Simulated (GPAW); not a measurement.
# Work function of Mo2NOS MXene monolayer at several levels

Wanted: work functions and dipole of Mo2NOS MXene monolayer, with the cost of each level.

Main program and level: GPAW 26.7.0; GPAW, PAW setups; layer in a repeated cell with vacuum, relaxation of atoms and in-plane cell, in the first sound run; inputs show where later runs differ.

### 1. The structure

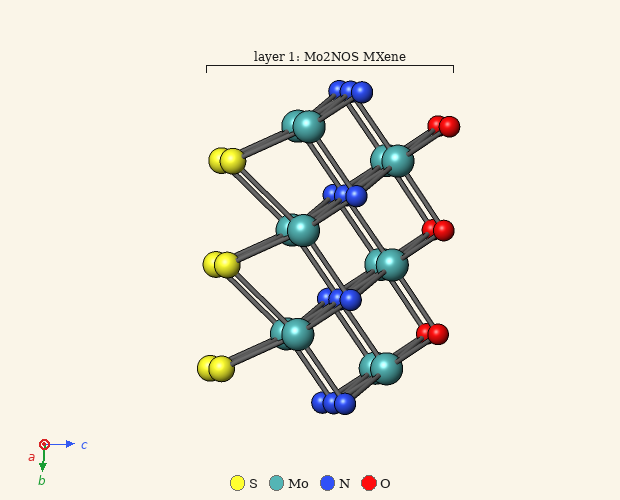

Start, viewed from the side, with the c axis across the page; sulfur yellow, molybdenum teal, nitrogen blue, oxygen red. 2×3×1 cells are drawn. Some periodic images of atoms are drawn too.

The cell holds 5 atoms: 1 S, 2 Mo, 1 N and 1 O. Its edges and angles: a = 2.953 Å, b = 2.953 Å, c = 19.201 Å, α = 90.0°, β = 90.0°, γ = 120.0°. Vacuum lies along c.

### 2. Relaxing the atoms

Forces are removed first; all later runs use this geometry.

The input, run.py:

```python
import json
import numpy as np
from ase import Atoms
from ase.filters import FrechetCellFilter
from ase.optimize import BFGS
from gpaw import GPAW, PW

slab = Atoms(
    ['S', 'Mo', 'N', 'Mo', 'O'],
    positions=[
        [-0.00000, 1.70505, 7.00000],
        [1.47662, 0.85253, 8.73980],
        [0.00000, 0.00000, 9.90507],
        [-0.00000, 1.70505, 11.07033],
        [1.47662, 0.85253, 12.20123]],
    cell=[[2.95324, 0.0, 0.0], [-1.47662, 2.55758, 0.0], [0.0, 0.0, 19.2012]],
    pbc=[True, True, True])

slab.calc = GPAW(mode=PW(600), xc='PBE', kpts={'size': (12, 12, 1), 'gamma': True},
                 occupations={'name': 'fermi-dirac', 'width': 0.05}, nbands='160%',
                 convergence={'density': 1e-05}, maxiter=200,
                 symmetry={'tolerance': 1e-3}, txt='slab.txt')
result = {}
# The in-plane cell is free; stress needs a cell that repeats along all three vectors
path = []
opt = BFGS(FrechetCellFilter(slab, mask=[1, 1, 0, 0, 0, 1]), maxstep=0.2)
opt.attach(lambda: path.append((slab.get_potential_energy(), slab.positions.tolist(), slab.get_forces().tolist())))
result['relaxed'] = bool(opt.run(fmax=0.02, steps=45))
result['path'] = path
result['cell'] = slab.cell.tolist()
print('in-plane lattice', slab.cell.cellpar().round(4)[[0, 1, 5]])
energy = slab.get_potential_energy()
fermi = slab.calc.get_fermi_level()
v = slab.calc.get_electrostatic_potential().mean((0, 1)) - fermi
n = slab.calc.get_pseudo_density().mean((0, 1))
L = slab.cell[2, 2]
z = np.arange(len(v)) * L / len(v)
low, high = slab.positions[:, 2].min(), slab.positions[:, 2].max()
below, above = np.interp([low - 4.8, high + 4.8], z, v)
slopes = [np.interp(x, z, np.gradient(v, z)) for x in (low - 4.8, high + 4.8)]
eps = np.array([[slab.calc.get_eigenvalues(k, s) for k in range(len(slab.calc.get_ibz_k_points()))]
                for s in range(slab.calc.get_number_of_spins())]) - fermi
top, bottom = eps[eps < 0].max(), eps[eps > 0].min()
dipole = slab.get_dipole_moment()[2]
print(f'energy {energy:.4f} eV, Fermi level {fermi:.4f} eV, dipole {dipole:.5f} e A')
print(f'potential 4.8 A off the faces, from the Fermi level: lower {below:.4f} eV, upper {above:.4f} eV')
print(f'slope of the potential there: lower {slopes[0]:.5f}, upper {slopes[1]:.5f} eV/A')
print(f'nearest levels on the mesh: {top:.4f} and {bottom:.4f} eV')
print('magnetic moment', round(slab.get_magnetic_moment(), 3))
result.update(energy=energy, fermi=fermi, dipole=dipole, below=below, above=above, slopes=slopes, edges=[top, bottom],
              z=z.tolist(), v=v.tolist(), n=n.tolist(), positions=slab.positions.tolist(),
              forces=slab.get_forces(apply_constraint=False).tolist(), moments=slab.get_magnetic_moments().tolist())
json.dump(result, open('result.json', 'w'))
```

On the command line:

```
$ OMP_NUM_THREADS=1 OPENBLAS_NUM_THREADS=1 python run.py
```

What it wrote:

```text
Step          Energy          fmax
BFGS:    0      -42.724055        3.461224
BFGS:    1      -43.005526        2.472314
BFGS:    2      -43.304337        1.575788
BFGS:    3      -43.348660        1.034899
BFGS:    4      -43.403695        0.224736
BFGS:    5      -43.409407        0.296757
BFGS:    6      -43.417976        0.394577
BFGS:    7      -43.423314        0.436495
BFGS:    8      -43.414113        0.354005
BFGS:    9      -43.413567        0.250568
BFGS:   10      -43.408760        0.140767
BFGS:   11      -43.408630        0.112949
BFGS:   12      -43.409127        0.029036
BFGS:   13      -43.409987        0.019998
in-plane lattice [  2.9393   2.9393 120.    ]
energy -43.3961 eV, Fermi level 1.3752 eV, dipole -0.08883 e A
potential 4.8 A off the faces, from the Fermi level: lower 5.4948 eV, upper 5.9397 eV
slope of the potential there: lower -0.11226, upper -0.11124 eV/A
nearest levels on the mesh: -0.0004 and 0.0752 eV
magnetic moment 0.0
```

Elapsed: 15 min, on 1 thread of Intel Xeon Platinum 8488C (Sapphire Rapids), shared host; peak memory 0.47 GiB.

This run has no spin polarisation, although Mo can carry a moment.

This step gave:

```
dipole along the normal                    : -0.08883 e·Å
levels nearest the Fermi level on the mesh : -3.60e-4, 0.07524 eV from the Fermi level
```

The electrostatic potential energy of an electron (without an applied field's), less the Fermi level, planar mean oscillates, so the rows of the table below give means over windows of 1.71 Å about each position, cut where the curve ends. Its maxima inside the range that stand out by 2 % of the span (Å: eV): 7.5: -6.13, 9.4: -5.28, 10.4: -7.65, 12.1: -9.58. Its minima: 6.8: -23.0, 8.5: -27.4, 9.9: -14.0, 11.2: -28.0, 12.3: -12.0.

Electrostatic potential energy of an electron (without an applied field's), less the Fermi level, planar mean against z; means over each step:

```tsv
z (Å)	electrostatic potential energy of an electron (without an applied field's), less the Fermi level, planar mean (eV)
0.85	5.62
2.56	5.43
4.28	5.19
5.98	-3.76
7.70	-15.4
9.41	-12.3
11.12	-17.6
12.82	-2.10
14.54	6.20
16.25	6.05
17.96	5.86
```

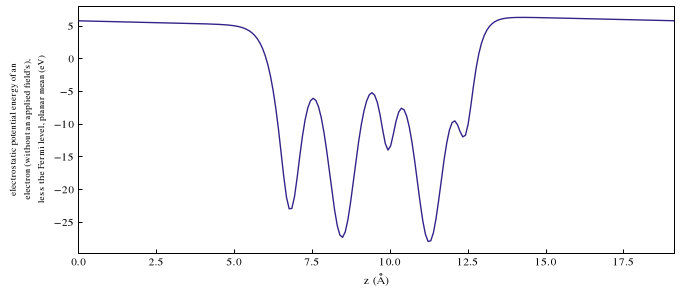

Electrostatic potential energy of an electron (without an applied field's), less the Fermi level, planar mean, plotted against z.

The pseudo valence density, planar mean oscillates, so the rows of the table below give means over windows of 1 Å about each position, cut where the curve ends. Its maxima inside the range that stand out by 2 % of the span (Å: e/Å³): 7.2: 0.575, 8.4: 1.83, 9.9: 0.768, 11.3: 1.85, 12.3: 1.01. Its minima: 7.5: 0.522, 9.3: 0.485, 10.5: 0.611, 12.0: 0.784.

The pseudo valence density, planar mean by z; means over each step:

```tsv
z (Å)	pseudo valence density, planar mean (e/Å³)
3	3.3e-5
4	7.0e-4
5	0.0165
6	0.249
7	0.511
8	1.01
9	0.924
10	0.694
11	1.26
12	0.958
13	0.379
14	0.0107
15	2.7e-4
16	9.0e-6
```

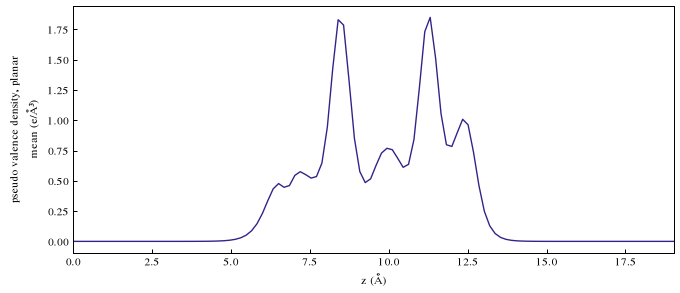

Pseudo valence density, planar mean, plotted against z.

The relaxation lowered the energy of the cell by 0.689 eV (energies extrapolated to zero smearing; the optimiser's log prints free energies). The largest force left on a free atom is 0.020 eV/Å.

### 3. The slab's potential

With the geometry fixed, the planar mean of the potential gives the vacuum level on each side.

This step: GPAW, PAW setups; slab in vacuum (GPAW 26.7.0).

The cell differs from the one that the last finished run ended in (c 19.201 → 19.618 Å).

Changes to run.py since step 2:

```diff
@@ -3,4 +3,2 @@
 from ase import Atoms
-from ase.filters import FrechetCellFilter
-from ase.optimize import BFGS
 from gpaw import GPAW, PW
@@ -10,23 +8,16 @@
     positions=[
-        [-0.00000, 1.70505, 7.00000],
-        [1.47662, 0.85253, 8.73980],
-        [0.00000, 0.00000, 9.90507],
-        [-0.00000, 1.70505, 11.07033],
-        [1.47662, 0.85253, 12.20123]],
-    cell=[[2.95324, 0.0, 0.0], [-1.47662, 2.55758, 0.0], [0.0, 0.0, 19.2012]],
-    pbc=[True, True, True])
+        [-0.00000, 1.69701, 7.00000],
+        [1.46966, 0.84851, 8.66128],
+        [-0.00000, -0.00000, 10.13573],
+        [-0.00000, 1.69701, 11.46004],
+        [1.46966, 0.84851, 12.61845]],
+    cell=[[2.93931, -0.0, 0.0], [-1.46966, 2.54552, 0.0], [0.0, 0.0, 19.6184]],
+    pbc=[True, True, False])
 
-slab.calc = GPAW(mode=PW(600), xc='PBE', kpts={'size': (12, 12, 1), 'gamma': True},
+slab.calc = GPAW(mode=PW(500), xc='PBE', kpts={'size': (12, 12, 1), 'gamma': True},
                  occupations={'name': 'fermi-dirac', 'width': 0.05}, nbands='160%',
                  convergence={'density': 1e-05}, maxiter=200,
+                 poissonsolver={'dipolelayer': 'xy'},
                  symmetry={'tolerance': 1e-3}, txt='slab.txt')
 result = {}
-# The in-plane cell is free; stress needs a cell that repeats along all three vectors
-path = []
-opt = BFGS(FrechetCellFilter(slab, mask=[1, 1, 0, 0, 0, 1]), maxstep=0.2)
-opt.attach(lambda: path.append((slab.get_potential_energy(), slab.positions.tolist(), slab.get_forces().tolist())))
-result['relaxed'] = bool(opt.run(fmax=0.02, steps=45))
-result['path'] = path
-result['cell'] = slab.cell.tolist()
-print('in-plane lattice', slab.cell.cellpar().round(4)[[0, 1, 5]])
 energy = slab.get_potential_energy()
```

What it wrote:

```text
energy -42.6274 eV, Fermi level 1.2140 eV, dipole -0.05525 e A
potential 4.8 A off the faces, from the Fermi level: lower 5.0762 eV, upper 6.4078 eV
slope of the potential there: lower -0.00067, upper 0.00055 eV/A
nearest levels on the mesh: -0.0033 and 0.0758 eV
magnetic moment 0.0
```

Run time: 58 s. Hardware: 1 thread; peak memory 0.23 GiB.

This step gave:

| Quantity | Value |
| --- | --- |
| dipole along the normal | -0.05525 e·Å |
| levels nearest the Fermi level on the mesh | -0.003256, 0.07581 eV from the Fermi level |
| upper work function | 6.408 eV |
| lower work function | 5.076 eV |

The electrostatic potential energy of an electron (without an applied field's), less the Fermi level, planar mean oscillates, so the rows of the table below give means over windows of 1 Å about each position, cut where the curve ends. Its maxima inside the range that stand out by 2 % of the span (Å: eV): 7.8: -6.15, 9.6: -5.30, 10.6: -7.69, 12.2: -9.59. Its minima: 7.0: -23.2, 8.7: -27.3, 10.2: -13.9, 11.5: -28.0, 12.5: -11.9.

The electrostatic potential energy of an electron (without an applied field's), less the Fermi level, planar mean by z; means over each step:

```tsv
z (Å)	electrostatic potential energy of an electron (without an applied field's), less the Fermi level, planar mean (eV)
0	5.33
1	5.08
2	5.08
3	5.08
4	5.07
5	4.91
6	1.35
7	-16.3
8	-12.2
9	-18.4
10	-9.50
11	-17.0
12	-16.2
13	-2.24
14	6.14
15	6.40
16	6.41
17	6.41
18	6.41
19	6.35
```

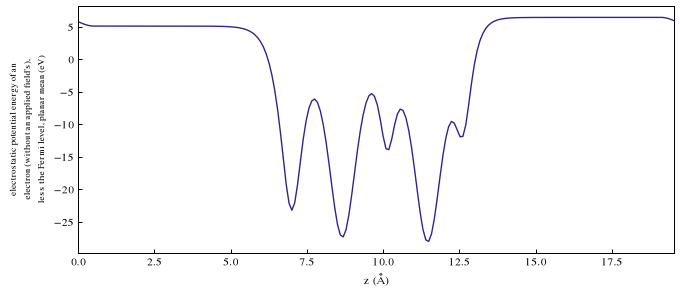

Electrostatic potential energy of an electron (without an applied field's), less the Fermi level, planar mean, plotted against z.

The pseudo valence density, planar mean oscillates, so the rows of the table below give means over windows of 1.12 Å about each position, cut where the curve ends. Its maxima inside the range that stand out by 2 % of the span (Å: e/Å³): 7.5: 0.567, 8.6: 1.83, 10.3: 0.761, 11.4: 1.83, 12.5: 0.999. Its minima: 7.8: 0.523, 9.5: 0.486, 10.7: 0.612, 12.1: 0.769.

The pseudo valence density, planar mean by z; means over each step:

```tsv
z (Å)	pseudo valence density, planar mean (e/Å³)
2.80	1.2e-5
3.92	3.4e-4
5.04	0.0113
6.16	0.238
7.28	0.515
8.40	1.22
9.52	0.677
10.64	0.779
11.76	1.27
12.88	0.639
14.00	0.0251
15.12	3.7e-4
16.24	8.8e-6
```

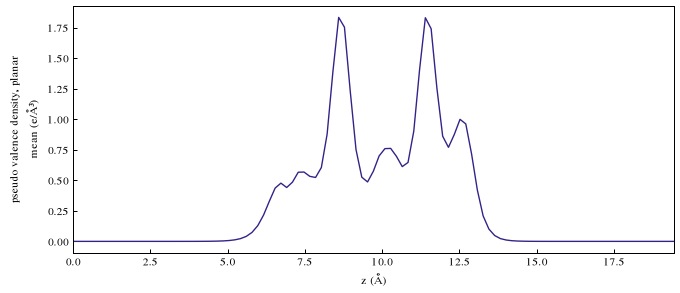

Pseudo valence density, planar mean against z.

Force by atom:

```tsv
atom	x (eV/Å)	y (eV/Å)	z (eV/Å)	size
S1	0.0000	0.0000	0.0036	0.0036
Mo2	0.0000	0.0000	-0.0216	0.0216
N3	0.0000	0.0000	-0.0574	0.0574
Mo4	0.0000	0.0000	0.0633	0.0633
O5	0.0000	0.0000	-0.0038	0.0038
```

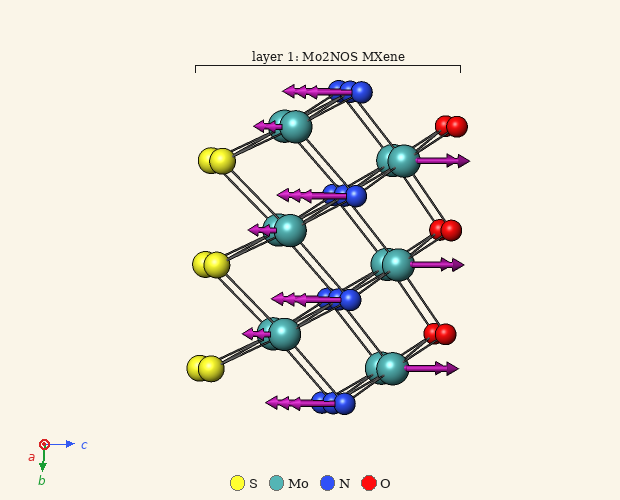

Force as arrows, the longest 0.0633 eV/Å. 2×3×1 cells are drawn. Some periodic images of atoms are drawn too.

The potential is flat to 6.7e-4 eV/Å where it is read, so the vacuum is wide enough.

### 4. Self-consistent run: xc = "LDA"

The same geometry under LDA, to see how far the functional moves the levels against the vacuum.

Changes to run.py since step 3:

```diff
@@ -16,3 +16,3 @@
 
-slab.calc = GPAW(mode=PW(500), xc='PBE', kpts={'size': (12, 12, 1), 'gamma': True},
+slab.calc = GPAW(mode=PW(500), xc='LDA', kpts={'size': (12, 12, 1), 'gamma': True},
                  occupations={'name': 'fermi-dirac', 'width': 0.05}, nbands='160%',
```

What it wrote:

```text
energy -47.8827 eV, Fermi level 0.9251 eV, dipole -0.05933 e A
potential 4.8 A off the faces, from the Fermi level: lower 5.3297 eV, upper 6.7599 eV
slope of the potential there: lower -0.00069, upper 0.00055 eV/A
nearest levels on the mesh: -0.0022 and 0.0776 eV
magnetic moment 0.0
```

Run time: 51 s. Hardware: 1 thread; peak memory 0.23 GiB.

Numbers from this step:

```yaml
dipole_along_the_normal: -0.05933 e·Å
levels_nearest_the_fermi_level_on_the_mesh: -0.002160, 0.07761 eV from the Fermi level
upper_work_function: 6.760 eV
lower_work_function: 5.330 eV
```

The electrostatic potential energy of an electron (without an applied field's), less the Fermi level, planar mean oscillates, so the rows of the table below give means over windows of 1 Å about each position, cut where the curve ends. Its maxima inside the range that stand out by 2 % of the span (Å: eV): 7.8: -5.90, 9.6: -5.00, 10.6: -7.41, 12.2: -9.29. Its minima: 7.0: -23.0, 8.7: -27.1, 10.2: -13.7, 11.5: -27.8, 12.5: -11.7.

The electrostatic potential energy of an electron (without an applied field's), less the Fermi level, planar mean by z; means over each step:

```tsv
z (Å)	electrostatic potential energy of an electron (without an applied field's), less the Fermi level, planar mean (eV)
0	5.60
1	5.33
2	5.33
3	5.33
4	5.32
5	5.16
6	1.55
7	-16.1
8	-11.9
9	-18.1
10	-9.22
11	-16.7
12	-15.9
13	-1.93
14	6.49
15	6.75
16	6.76
17	6.76
18	6.76
19	6.69
```

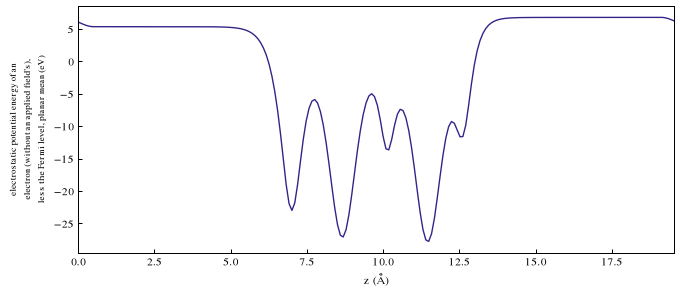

Electrostatic potential energy of an electron (without an applied field's), less the Fermi level, planar mean, plotted against z.

The pseudo valence density, planar mean oscillates, so the rows of the table below give means over windows of 1.12 Å about each position, cut where the curve ends. Its maxima inside the range that stand out by 2 % of the span (Å: e/Å³): 7.5: 0.566, 8.6: 1.83, 10.3: 0.760, 11.4: 1.83, 12.5: 0.998. Its minima: 7.8: 0.524, 9.5: 0.488, 10.7: 0.613, 12.1: 0.771.

Table of pseudo valence density, planar mean by z; means over each step:

```tsv
z (Å)	pseudo valence density, planar mean (e/Å³)
2.80	1.2e-5
3.92	3.4e-4
5.04	0.0116
6.16	0.237
7.28	0.515
8.40	1.22
9.52	0.678
10.64	0.779
11.76	1.27
12.88	0.639
14.00	0.0255
15.12	3.5e-4
16.24	7.9e-6
```

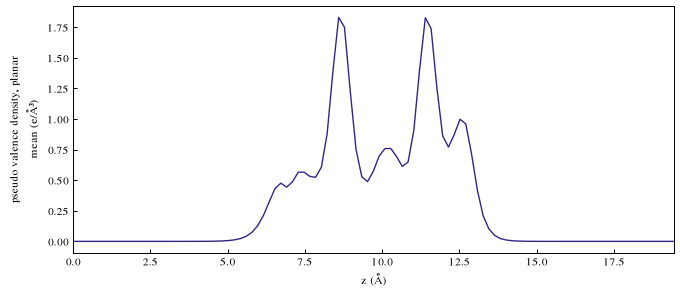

Pseudo valence density, planar mean against z.

Force by atom:

```tsv
atom	x (eV/Å)	y (eV/Å)	z (eV/Å)	size
S1	0.000	0.000	0.677	0.677
Mo2	0.000	0.000	0.061	0.061
N3	0.000	0.000	0.037	0.037
Mo4	0.000	0.000	0.180	0.180
O5	0.000	0.000	-0.954	0.954
```

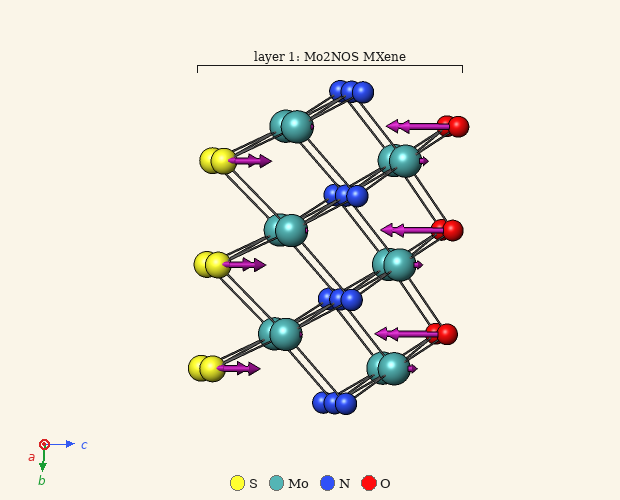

Force as arrows, the longest 0.954 eV/Å. 2×3×1 cells are drawn. Some periodic images of atoms are drawn too.

The upper face's work function is 6.760 eV, against 6.408 eV in the first plane-wave PBE run at this geometry.

### 5. Self-consistent run: xc = "RPBE"

The same geometry under RPBE, to see how far the functional moves the levels against the vacuum.

Changes to run.py since step 4:

```diff
@@ -16,3 +16,3 @@
 
-slab.calc = GPAW(mode=PW(500), xc='LDA', kpts={'size': (12, 12, 1), 'gamma': True},
+slab.calc = GPAW(mode=PW(500), xc='RPBE', kpts={'size': (12, 12, 1), 'gamma': True},
                  occupations={'name': 'fermi-dirac', 'width': 0.05}, nbands='160%',
```

What it wrote:

```text
energy -40.2276 eV, Fermi level 1.3202 eV, dipole -0.05388 e A
potential 4.8 A off the faces, from the Fermi level: lower 4.9736 eV, upper 6.2722 eV
slope of the potential there: lower -0.00068, upper 0.00055 eV/A
nearest levels on the mesh: -0.0059 and 0.0747 eV
magnetic moment 0.0
```

Wall time 52 s (1 thread); peak memory 0.23 GiB.

Numbers from this step:

```
dipole along the normal                    : -0.05388 e·Å
levels nearest the Fermi level on the mesh : -0.005870, 0.07471 eV from the Fermi level
upper work function                        : 6.272 eV
lower work function                        : 4.974 eV
```

The upper face's work function is 6.272 eV, against 6.408 eV in the first plane-wave PBE run at this geometry.

### 6. Self-consistent run: xc = "vdW-DF2"

The same geometry under vdW-DF2, to see how far the functional moves the levels against the vacuum (the van der Waals functionals take revPBE setups).

Changes to run.py since step 5:

```diff
@@ -16,3 +16,3 @@
 
-slab.calc = GPAW(mode=PW(500), xc='RPBE', kpts={'size': (12, 12, 1), 'gamma': True},
+slab.calc = GPAW(mode=PW(500), xc='vdW-DF2', kpts={'size': (12, 12, 1), 'gamma': True},
                  occupations={'name': 'fermi-dirac', 'width': 0.05}, nbands='160%',
```

What it wrote:

```text
energy -252.6862 eV, Fermi level 0.9415 eV, dipole -0.05959 e A
potential 4.8 A off the faces, from the Fermi level: lower 5.4892 eV, upper 6.9260 eV
slope of the potential there: lower -0.00091, upper 0.00064 eV/A
nearest levels on the mesh: -0.0085 and 0.0599 eV
magnetic moment 0.0
```

Elapsed: 71 s, on 1 thread; peak memory 0.38 GiB.

This step gave:

```yaml
dipole_along_the_normal: -0.05959 e·Å
levels_nearest_the_fermi_level_on_the_mesh: -0.008484, 0.05990 eV from the Fermi level
upper_work_function: 6.926 eV
lower_work_function: 5.489 eV
```

The upper face's work function is 6.926 eV, against 6.408 eV in the first plane-wave PBE run at this geometry.

### 7. OptPBE vdW: xc = "optPBE-vdW"

The same geometry under optPBE-vdW, to see how far the functional moves the levels against the vacuum (the van der Waals functionals take revPBE setups).

Changes to run.py since step 6:

```diff
@@ -16,3 +16,3 @@
 
-slab.calc = GPAW(mode=PW(500), xc='vdW-DF2', kpts={'size': (12, 12, 1), 'gamma': True},
+slab.calc = GPAW(mode=PW(500), xc='optPBE-vdW', kpts={'size': (12, 12, 1), 'gamma': True},
                  occupations={'name': 'fermi-dirac', 'width': 0.05}, nbands='160%',
```

What it wrote:

```text
energy -79.1530 eV, Fermi level 1.0225 eV, dipole -0.05711 e A
potential 4.8 A off the faces, from the Fermi level: lower 5.3227 eV, upper 6.6993 eV
slope of the potential there: lower -0.00073, upper 0.00056 eV/A
nearest levels on the mesh: -0.0108 and 0.0695 eV
magnetic moment 0.0
```

Run time: 90 s. Hardware: 1 thread; peak memory 0.38 GiB.

Numbers from this step:

```
dipole along the normal                    : -0.05711 e·Å
levels nearest the Fermi level on the mesh : -0.01078, 0.06948 eV from the Fermi level
upper work function                        : 6.699 eV
lower work function                        : 5.323 eV
```

The upper face's work function is 6.699 eV, against 6.408 eV in the first plane-wave PBE run at this geometry.

[end of part 1 of 2]

[Logs are printed without paths, hosts, clocks, repeated set-up lines and the standing remarks that a program may print on its own settings, such as how far it seeks lower states.]

[Hosts, paths, dates, database ids (printed as entryN), source tags and the programs' standing remarks are cut or masked in the printed files.]
